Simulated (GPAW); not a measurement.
# C chain with an Al atom on top of one atom: one junction, four ways to compute it

The conductance of a C chain with an Al atom on top of one atom at zero bias, for electrons of each energy, on one geometry (GPAW), by PBE and DZP basis; PBE and SZP basis; PBE and SZ basis; revPBE and DZP basis. SZ, SZP and DZP are atomic-orbital bases of growing size. The atoms stand where they were built, without relaxation. Both spins are treated alike.

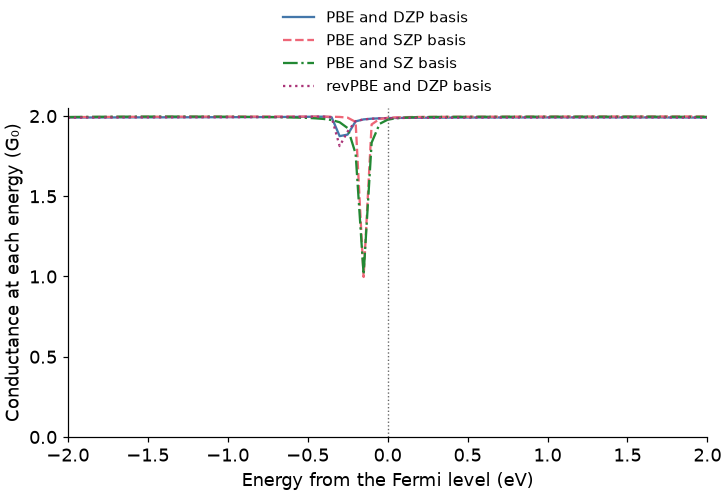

| run | conductance at the Fermi level (G₀ = 2e²/h) |
| --- | --- |
| PBE and DZP basis | 1.99 |
| PBE and SZP basis | 1.99 |
| PBE and SZ basis | 1.98 |
| revPBE and DZP basis | 1.99 |

At the Fermi level the conductances lie within 1 % of each other. The largest difference from the first one anywhere in the window is 0.98 G₀. Peaks and dips narrower than the step between energies can be missed or misdrawn.

Wall times in the study that this comes from, which may hold more runs than are used here (GPAW, transmission, AlC13, 14 atoms, k-mesh 1×1×5, transverse mesh 1×1), all on 1 thread of Arm Neoverse V2, shared host:

| level | basis | wall time |
| --- | --- | --- |
| PBE, LCAO | dzp | 21 s |
| PBE, LCAO | szp(dzp) | 16 s |
| PBE, LCAO | sz(dzp) | 11 s |
| revPBE, LCAO | dzp | 21 s |
